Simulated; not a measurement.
# Ionisation energy of three layers of ZrSi₂N₄

Three layers of ZrSi₂N₄ between vacuum on both sides (LDA, 24 × 24 k-points in the plane). The curve is the electrostatic potential energy of an electron, averaged over planes parallel to the surface; zero is the valence edge.

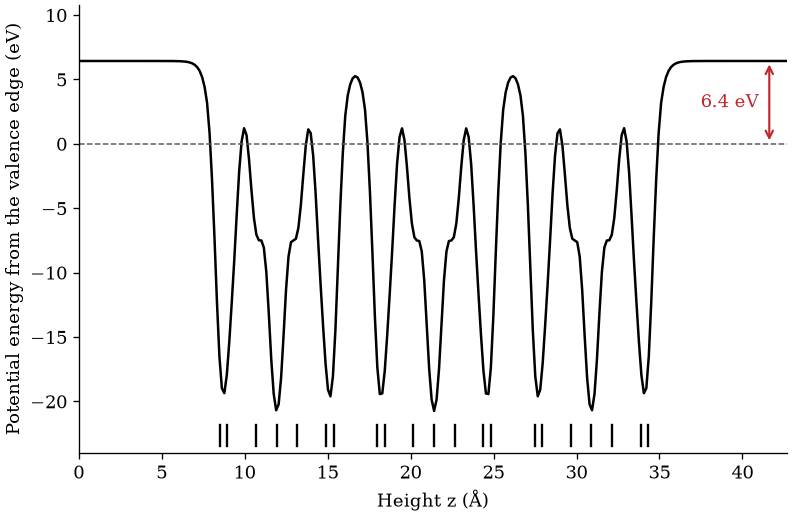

Away from the layers the potential is flat, and its height above the valence edge is the ionisation energy: 6.4 eV on both faces. The ticks at the foot mark the 21 atomic layers, 25.8 Å from the first to the last. Near the atoms the curve depends on how their cores are smoothed; only its flat parts count here. LDA puts the valence edge too high as a rule, so measured ionisation energies tend to be larger. Whether such a sheet can be made isn't tested here.

Values given without a source come from calculations.

Cost of the run (SCF and DOS, LDA, ZrSi2N4, 21 atoms, k-mesh 24×24×1, cutoff 420 eV): 94 s of wall time on 4 threads of Arm Neoverse V2, shared host.
